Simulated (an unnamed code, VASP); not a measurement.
# Ti (Ti slab) in two plane-wave programs, part 2 of 2

Aim: how closely do two programs agree when they are given the same cell, functional and k mesh?

VASP 6.6.1 and the unnamed code.

So far: Starting point; the unnamed code: single point, PBE with D3(BJ).

## (3) VASP: single point, PBE with D3(BJ)

Level of this step: PBE with D3(BJ); plane waves and PAW (Ti_sv) (VASP).

The same cell, functional, mesh and smearing now go to VASP, with its own data sets and cutoff.

Lines of VASP's logs that name or quote its potential files are left out.

The input, INCAR:

```
SYSTEM = Ti
PREC = Normal
ENCUT = 330
EDIFF = 1E-06
NELM = 120
ISMEAR = 1
SIGMA = 0.1
LREAL = Auto
ALGO = Fast
GGA = PE
IVDW = 12
NBANDS = 119
LASPH = .TRUE.
LORBIT = 11
LWAVE = .FALSE.
LCHARG = .FALSE.
KPAR = 4
IDIPOL = 3
LDIPOL = .TRUE.
DIPOL = 0.5 0.5 0.377
LVHAR = .TRUE.
LVACPOTAV = .TRUE.
NEDOS = 1500
```

The input, POSCAR:

```
Ti
1.0
    5.2580055280      3.0357109070      0.0000000000
   -5.2580055280      3.0357109070      0.0000000000
    0.0000000000      0.0000000000     30.2199913510
Ti
16
Selective dynamics
Direct
    0.0000000000      0.0000000000      0.2647254230  F F F
    0.0000000000      0.5000000000      0.2647254230  F F F
    0.5000000000      0.0000000000      0.2647254230  F F F
    0.5000000000      0.5000000000      0.2647254230  F F F
    0.1666666670      0.3333333330      0.3404721880  F F F
    0.1666666670      0.8333333330      0.3404721880  F F F
    0.6666666670      0.3333333330      0.3404721880  F F F
    0.6666666670      0.8333333330      0.3404721880  F F F
    0.0000000000      0.0000000000      0.4165275472  T T T
    0.0000000000      0.5000000000      0.4165275472  T T T
    0.5000000000      0.0000000000      0.4165275472  T T T
    0.5000000000      0.5000000000      0.4165275472  T T T
    0.1666666670      0.3333333330      0.4857025882  T T T
    0.1666666670      0.8333333330      0.4857025882  T T T
    0.6666666670      0.3333333330      0.4857025882  T T T
    0.6666666670      0.8333333330      0.4857025882  T T T
```

The input, KPOINTS:

```
Automatic mesh
0
Gamma
6 6 1
0 0 0
```

Potentials, in the order of the species: Ti_sv (PBE family, release 64).

The run is started by

```sh
$ mpirun -np 4 vasp_std
```

Numbers of over 12 decimals in the logs are rounded to 6 here.

The program printed:

```text
[banner, memory and clock lines left out]
running    4 mpi-ranks, on    1 nodes
 distrk:  each k-point on    1 cores,    4 groups
 distr:  one band on    1 cores,    1 groups

 POSCAR found type information on POSCAR Ti
 POSCAR found :  1 types and      16 ions
 LDA part: xc-table for (Slater+PW92), standard interpolation
 POSCAR, INCAR and KPOINTS ok, starting setup
 FFT: planning ... GRIDC
 FFT: planning ... GRID_SOFT
 FFT: planning ... GRID
 WAVECAR not read
 entering main loop
       N       E                     dE             d eps       ncg     rms          rms(c)
DAV:   1     0.195659024169E+04    0.19566E+04   -0.88442E+04  2146   0.117E+03
DAV:   2     0.170913158286E+03   -0.17857E+04   -0.17378E+04  1803   0.444E+02
DAV:   3    -0.824949448692E+02   -0.25341E+03   -0.24685E+03  2660   0.147E+02
DAV:   4    -0.135062015605E+03   -0.52567E+02   -0.51894E+02  2444   0.542E+01
DAV:   5    -0.140982328481E+03   -0.59203E+01   -0.59037E+01  2668   0.167E+01    0.332E+01
RMM:   6    -0.185583407315E+03   -0.44601E+02   -0.27832E+02  2498   0.416E+01    0.350E+01
RMM:   7    -0.123501024150E+03    0.62082E+02   -0.37771E+01  2120   0.249E+01    0.194E+01
RMM:   8    -0.191729066871E+03   -0.68228E+02   -0.54151E+01  2508   0.145E+01    0.379E+01
RMM:   9    -0.123874237467E+03    0.67855E+02   -0.72694E+00  2478   0.854E+00    0.169E+01
RMM:  10    -0.119519461198E+03    0.43548E+01   -0.35745E+00  2670   0.376E+00    0.124E+01
RMM:  11    -0.116775129985E+03    0.27443E+01   -0.26887E+00  2789   0.269E+00    0.541E+00
RMM:  12    -0.117084026050E+03   -0.30890E+00   -0.23751E+00  2673   0.311E+00    0.493E+00
RMM:  13    -0.117501741165E+03   -0.41772E+00   -0.21920E+00  2628   0.412E+00    0.599E+00
RMM:  14    -0.116793019906E+03    0.70872E+00   -0.61186E-01  2524   0.273E+00    0.133E+00
[...]
RMM:  21    -0.116899645660E+03   -0.38834E-02   -0.39849E-02  3193   0.317E-01    0.386E-02
RMM:  22    -0.116902672594E+03   -0.30269E-02   -0.28867E-02  3029   0.291E-01    0.608E-02
RMM:  23    -0.116905457821E+03   -0.27852E-02   -0.26241E-02  3015   0.249E-01    0.639E-02
RMM:  24    -0.116907494149E+03   -0.20363E-02   -0.18862E-02  2988   0.224E-01    0.325E-02
RMM:  25    -0.116909259637E+03   -0.17655E-02   -0.16789E-02  2989   0.198E-01    0.220E-02
RMM:  26    -0.116910625045E+03   -0.13654E-02   -0.12984E-02  2954   0.178E-01    0.128E-02
RMM:  27    -0.116911809660E+03   -0.11846E-02   -0.11406E-02  2938   0.160E-01    0.134E-02
RMM:  28    -0.116912792097E+03   -0.98244E-03   -0.89137E-03  2934   0.146E-01    0.101E-02
WARNING in EDDRMM: call to ZHEGV failed, returncode =   6  3     78
RMM:  29    -0.116913611540E+03   -0.81944E-03   -0.78849E-03  2902   0.132E-01    0.678E-03
RMM:  30    -0.116914235438E+03   -0.62390E-03   -0.61326E-03  2861   0.120E-01    0.603E-03
RMM:  31    -0.116914773177E+03   -0.53774E-03   -0.54997E-03  2831   0.109E-01    0.623E-03
RMM:  32    -0.116915188150E+03   -0.41497E-03   -0.43214E-03  2796   0.995E-02    0.849E-03
RMM:  33    -0.116915559534E+03   -0.37138E-03   -0.38768E-03  2705   0.911E-02    0.149E-02
WARNING in EDDRMM: call to ZHEGV failed, returncode =   8  4     95
RMM:  34    -0.116915853816E+03   -0.29428E-03   -0.30867E-03  2777   0.840E-02    0.142E-02
RMM:  35    -0.116916115676E+03   -0.26186E-03   -0.27557E-03  2642   0.767E-02    0.162E-02
RMM:  36    -0.116916319362E+03   -0.20369E-03   -0.21605E-03  2691   0.706E-02    0.175E-02
RMM:  37    -0.116916502729E+03   -0.18337E-03   -0.19349E-03  2610   0.650E-02    0.203E-02
RMM:  38    -0.116916643459E+03   -0.14073E-03   -0.15302E-03  2804   0.607E-02    0.151E-02
RMM:  39    -0.116916768350E+03   -0.12489E-03   -0.13485E-03  2790   0.558E-02    0.106E-02
RMM:  40    -0.116916868016E+03   -0.99665E-04   -0.10856E-03  2800   0.520E-02    0.476E-03
WARNING in EDDRMM: call to ZHEGV failed, returncode =   6  3     67
RMM:  41    -0.116916957157E+03   -0.89141E-04   -0.94700E-04  2706   0.471E-02    0.472E-03
RMM:  42    -0.116917029018E+03   -0.71861E-04   -0.76864E-04  2598   0.432E-02    0.465E-03
RMM:  43    -0.116917091868E+03   -0.62850E-04   -0.67299E-04  2573   0.400E-02    0.503E-03
RMM:  44    -0.116917143042E+03   -0.51174E-04   -0.55047E-04  2473   0.369E-02    0.555E-03
RMM:  45    -0.116917187203E+03   -0.44161E-04   -0.47857E-04  2613   0.346E-02    0.467E-03
RMM:  46    -0.116917223625E+03   -0.36422E-04   -0.39465E-04  2490   0.318E-02    0.481E-03
RMM:  47    -0.116917255156E+03   -0.31531E-04   -0.34195E-04  2456   0.295E-02    0.510E-03
RMM:  48    -0.116917281123E+03   -0.25968E-04   -0.28366E-04  2386   0.273E-02    0.541E-03
RMM:  49    -0.116917303538E+03   -0.22415E-04   -0.24616E-04  2371   0.255E-02    0.581E-03
RMM:  50    -0.116917321993E+03   -0.18454E-04   -0.20413E-04  2435   0.238E-02    0.541E-03
RMM:  51    -0.116917337809E+03   -0.15817E-04   -0.17566E-04  2556   0.225E-02    0.432E-03
RMM:  52    -0.116917351102E+03   -0.13293E-04   -0.14788E-04  2400   0.206E-02    0.396E-03
RMM:  53    -0.116917362353E+03   -0.11251E-04   -0.12576E-04  2532   0.195E-02    0.399E-03
RMM:  54    -0.116917371871E+03   -0.95177E-05   -0.10721E-04  2293   0.179E-02    0.354E-03
[...]
RMM:  64    -0.116917414395E+03   -0.17986E-05   -0.23530E-05  1893   0.956E-03    0.260E-03
RMM:  65    -0.116917415967E+03   -0.15719E-05   -0.20638E-05  1832   0.892E-03    0.264E-03
RMM:  66    -0.116917417281E+03   -0.13141E-05   -0.18040E-05  1887   0.860E-03    0.280E-03
RMM:  67    -0.116917418465E+03   -0.11835E-05   -0.16158E-05  1784   0.810E-03    0.279E-03
RMM:  68    -0.116917419406E+03   -0.94123E-06   -0.13922E-05  1743   0.766E-03    0.276E-03
RMM:  69    -0.116917420238E+03   -0.83225E-06   -0.12405E-05  1686   0.728E-03    0.280E-03
RMM:  70    -0.116917420941E+03   -0.70255E-06   -0.11099E-05  1705   0.701E-03    0.275E-03
RMM:  71    -0.116917421570E+03   -0.62971E-06   -0.99711E-06  1667   0.665E-03
|                                                                             |
|           W    W    AA    RRRRR   N    N  II  N    N   GGGG   !!!           |
|           W    W   A  A   R    R  NN   N  II  NN   N  G    G  !!!           |
|           W    W  A    A  R    R  N N  N  II  N N  N  G       !!!           |
|           W WW W  AAAAAA  RRRRR   N  N N  II  N  N N  G  GGG   !            |
|           WW  WW  A    A  R   R   N   NN  II  N   NN  G    G                |
|           W    W  A    A  R    R  N    N  II  N    N   GGGG   !!!           |
|                                                                             |
|     Did not find any points to average over, which means that no vacuum     |
|     field-free region was found. Please increase the size of  your cell     |
|     in the dimension of the dipole correction to obtain accurate            |
|     workfunction values.                                                    |
|                                                                             |

   1 F= -.12374603E+03 E0= -.12374206E+03  d E =-.119223E-01
```

OUTCAR, selected parts (step 3):

```text
ion  position               nearest neighbor table
   1  0.000  0.000  0.265-   5 2.88   8 2.88   6 2.88
   2  0.000  0.500  0.265-   6 2.88   7 2.88   5 2.88
   3  0.500  0.000  0.265-   6 2.88   7 2.88   8 2.88
   4  0.500  0.500  0.265-   5 2.88   8 2.88   7 2.88
   5  0.167  0.333  0.340-   1 2.88   4 2.88   2 2.88   9 2.89  12 2.89  10 2.89
   6  0.167  0.833  0.340-   2 2.88   3 2.88   1 2.88  10 2.89  11 2.89   9 2.89
   7  0.667  0.333  0.340-   2 2.88   3 2.88   4 2.88  10 2.89  11 2.89  12 2.89
   8  0.667  0.833  0.340-   1 2.88   4 2.88   3 2.88   9 2.89  12 2.89  11 2.89
   9  0.000  0.000  0.417-  13 2.73  16 2.73  14 2.73   8 2.89   5 2.89   6 2.89
  10  0.000  0.500  0.417-  14 2.73  15 2.73  13 2.73   7 2.89   6 2.89   5 2.89
  11  0.500  0.000  0.417-  14 2.73  15 2.73  16 2.73   7 2.89   6 2.89   8 2.89
  12  0.500  0.500  0.417-  13 2.73  16 2.73  15 2.73   8 2.89   5 2.89   7 2.89
  13  0.167  0.333  0.486-   9 2.73  12 2.73  10 2.73
  14  0.167  0.833  0.486-  10 2.73  11 2.73   9 2.73
  15  0.667  0.333  0.486-  10 2.73  11 2.73  12 2.73
  16  0.667  0.833  0.486-   9 2.73  12 2.73  11 2.73

  LATTYP: Found a hexagonal cell.
 ALAT       =     6.0714218140
 C/A-ratio  =     4.9774158800

 Subroutine GETGRP returns: Found  6 space group operations
 (whereof  6 operations were pure point group operations)

The static configuration has the point symmetry C_3v.

 Found      7 irreducible k-points:

   k-points           NKPTS =      7   k-points in BZ     NKDIM =      7   number of bands    NBANDS=    119

   dimension x,y,z NGX =    28 NGY =   28 NGZ =  140
   dimension x,y,z NGXF=    56 NGYF=   56 NGZF=  280

   ENCUT  =  330.0 eV  24.25 Ry    4.92 a.u.   8.99  8.99 44.76*2*pi/ulx,y,z

   NELECT =     192.0000    total number of electrons

 k-points in reciprocal lattice and weights: Automatic mesh
   0.00000000  0.00000000  0.00000000       0.028
   0.16666667  0.00000000  0.00000000       0.167
   0.33333333  0.00000000  0.00000000       0.167
   0.50000000 -0.00000000  0.00000000       0.083
   0.16666667  0.16666667  0.00000000       0.167
   0.33333333  0.16666667  0.00000000       0.333
   0.33333333  0.33333333  0.00000000       0.056

 dipolmoment           0.000000      0.000000     -0.020908 electrons x Angstroem

 average (electrostatic) potential at core
       1 -81.6551       2 -81.6551       3 -81.6551       4 -81.6551       5 -81.4398
       6 -81.4398       7 -81.4398       8 -81.4398       9 -81.2789      10 -81.2789
      11 -81.2789      12 -81.2789      13 -81.5032      14 -81.5032      15 -81.5032
      16 -81.5032

 E-fermi :  -0.5471

 k-point     1 :       0.0000    0.0000    0.0000
  band No.  band energies     occupation
    ...
     87      -1.2795      2.00000
     88      -1.2795      2.00000
     89      -1.2795      2.00000
     90      -0.6995      2.05309
     91      -0.5218      0.58687
     92      -0.3736     -0.03406
     93      -0.3735     -0.03404
     94      -0.3735     -0.03400
     95      -0.1338     -0.00000
     96      -0.1338     -0.00000
    ...

 k-point     2 :       0.1667    0.0000    0.0000
  band No.  band energies     occupation
    ...
     87      -1.2990      2.00000
     88      -1.2805      2.00000
     89      -1.2805      2.00000
     90      -0.7810      2.00461
     91      -0.5729      1.42093
     92      -0.4285     -0.07042
     93      -0.4285     -0.07042
     94      -0.4082     -0.06436
     95      -0.2859     -0.00138
     96      -0.2859     -0.00138
    ...

 k-point     3 :       0.3333    0.0000    0.0000
  band No.  band energies     occupation
    ...
     93      -0.6788      2.06861
     94      -0.6767      2.06948
     95      -0.6262      1.97537
     96      -0.5423      0.91868
     97      -0.5423      0.91862
     98      -0.4707      0.03968
     99      -0.4103     -0.06577
    100      -0.2980     -0.00242
    101      -0.2980     -0.00241
    102      -0.2566     -0.00032
    ...

 Edisp (eV)   -6.82861

  Total     -22.80339   -22.80339    -9.85147     0.00000     0.00000     0.00000
  in kB     -37.87078   -37.87078   -16.36084     0.00000     0.00000     0.00000
  external pressure =      -30.70 kB  Pullay stress =        0.00 kB

  energy-cutoff  :      330.00
  volume of cell :      964.73
      direct lattice vectors                 reciprocal lattice vectors
     5.258005528  3.035710907  0.000000000     0.095093091  0.164706066  0.000000000
    -5.258005528  3.035710907  0.000000000    -0.095093091  0.164706066  0.000000000
     0.000000000  0.000000000 30.219991351     0.000000000  0.000000000  0.033090678

 POSITION                                       TOTAL-FORCE (eV/Angst)
 -----------------------------------------------------------------------------------
      0.00000      0.00000      8.00000         0.000000     -0.000000      0.882270
     -2.62900      1.51786      8.00000         0.000000     -0.000000      0.882270
      2.62900      1.51786      8.00000         0.000000     -0.000000      0.882270
      0.00000      3.03571      8.00000         0.000000     -0.000000      0.882270
     -0.87633      1.51786     10.28907         0.000000     -0.000000     -0.877773
     -3.50534      3.03571     10.28907        -0.000000     -0.000000     -0.877773
      1.75267      3.03571     10.28907         0.000000      0.000000     -0.877773
     -0.87633      4.55357     10.28907        -0.000000     -0.000000     -0.877773
      0.00000      0.00000     12.58746         0.000000      0.000000      0.006761
     -2.62900      1.51786     12.58746         0.000000      0.000000      0.006761
      2.62900      1.51786     12.58746         0.000000      0.000000      0.006761
      0.00000      3.03571     12.58746        -0.000000      0.000000      0.006761
     -0.87633      1.51786     14.67793        -0.000000      0.000000     -0.011257
     -3.50534      3.03571     14.67793         0.000000      0.000000     -0.011257
      1.75267      3.03571     14.67793         0.000000      0.000000     -0.011257
     -0.87633      4.55357     14.67793         0.000000      0.000000     -0.011257
 -----------------------------------------------------------------------------------
    total drift:                               -0.000061     -0.000005     -0.161292

  FREE ENERGIE OF THE ION-ELECTRON SYSTEM (eV)
  ---------------------------------------------------
  free  energy   TOTEN  =      -123.7460302802 eV

  energy  without entropy=     -123.7341079911  energy(sigma->0) =     -123.74205618

 vacuum level on the upper side and lower side of the slab         3.727         3.846

 total charge
# of ion       s       p       d       tot
------------------------------------------
    1        2.233   6.052   1.849  10.135
    2        2.233   6.052   1.849  10.135
    3        2.233   6.052   1.849  10.135
    4        2.233   6.052   1.849  10.135
    5        2.232   6.114   1.836  10.182
    6        2.232   6.114   1.836  10.182
    7        2.232   6.114   1.836  10.182
    8        2.232   6.114   1.836  10.182
    9        2.242   6.124   1.879  10.244
   10        2.242   6.124   1.879  10.244
   11        2.242   6.124   1.879  10.244
   12        2.242   6.124   1.879  10.244
   13        2.246   6.060   1.892  10.199
   14        2.246   6.060   1.892  10.199
   15        2.246   6.060   1.892  10.199
   16        2.246   6.060   1.892  10.199
--------------------------------------------------
tot         35.813  97.403  29.826 163.041

[... 3 further parts left out ...]
```

## (4) Comparison

Known differences besides the PAW data sets themselves: the cutoff is 420 eV in the unnamed code and 330 eV in VASP (PREC = Normal, projectors in real space). Total energies have different zeros and are not compared.

Both answers:

| quantity | unnamed code | VASP | difference |
| --- | --- | --- | --- |
| work function, lower of the two faces (eV) | 4.27 | 4.27 | 0.00 |
| work function, higher of the two faces (eV) | 4.39 | 4.39 | 0.00 |

Forces on 10 of the 16 atoms, picked by the larger force of the two programs (eV/Å; atoms numbered as in POSCAR):

| atom | unnamed code x, y, z | VASP x, y, z |
| --- | --- | --- |
| Ti1 | 0.000, 0.000, 0.896 | 0.000, 0.000, 0.882 |
| Ti2 | 0.000, 0.000, 0.896 | 0.000, 0.000, 0.882 |
| Ti3 | 0.000, 0.000, 0.896 | 0.000, 0.000, 0.882 |
| Ti4 | 0.000, 0.000, 0.896 | 0.000, 0.000, 0.882 |
| Ti5 | 0.000, 0.000, -0.885 | 0.000, 0.000, -0.878 |
| Ti6 | 0.000, 0.000, -0.885 | 0.000, 0.000, -0.878 |
| Ti7 | 0.000, 0.000, -0.885 | 0.000, 0.000, -0.878 |
| Ti8 | 0.000, 0.000, -0.885 | 0.000, 0.000, -0.878 |
| Ti15 | 0.000, 0.000, -0.055 | 0.000, 0.000, -0.011 |
| Ti16 | 0.000, 0.000, -0.055 | 0.000, 0.000, -0.011 |

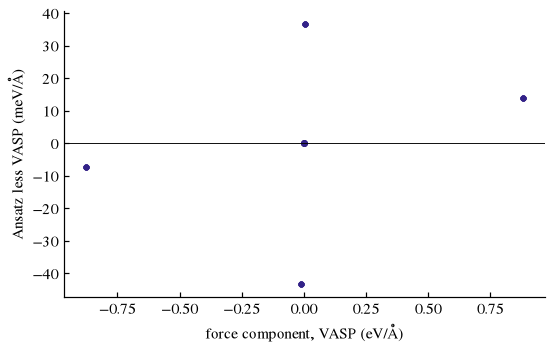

Difference of the force components against their size.

The forces differ by 17 meV/Å r.m.s., which is 4.7 % of the r.m.s. force of 0.36 eV/Å (both taken over all components, held atoms included).

## (5) Further runs

The difference is large enough to ask for its cause, so further runs change the set-up of one program at a time, as the table lists.

| run | r.m.s. force difference (% of the r.m.s. force) |
| --- | --- |
| as above | 4.7 |
| unnamed code's larger PAW set (cutoff 910 eV) | 4.6 |

The further unnamed-code run took 1.7 min on 8 threads of Arm Neoverse N1, shared host.

## (6) Summary of results

```
r.m.s. force difference (single point, PBE with D3(BJ)) : 4.7 % of the r.m.s. force
```

What this shows: The r.m.s. force difference is 4.7 % of the r.m.s. force (single point, PBE with D3(BJ)), beyond the 3 % picked in this series as the mark of a large difference. For single point, PBE with D3(BJ): no further run halves the r.m.s. force difference; only the unnamed code's side was varied. 1 further run on this material is not shown. How closely two codes agree says nothing of how well the functional describes the real material.

[Lines on the potential files, build, host, timing and source positions are cut from VASP's logs without a mark.]

[Logs are printed without paths, hosts, clocks, repeated set-up lines and the standing remarks that a program may print on its own settings, such as how far it seeks lower states.]

[Hosts, paths, dates, database ids (printed as entryN), source tags and the programs' standing remarks are cut or masked in the printed files.]
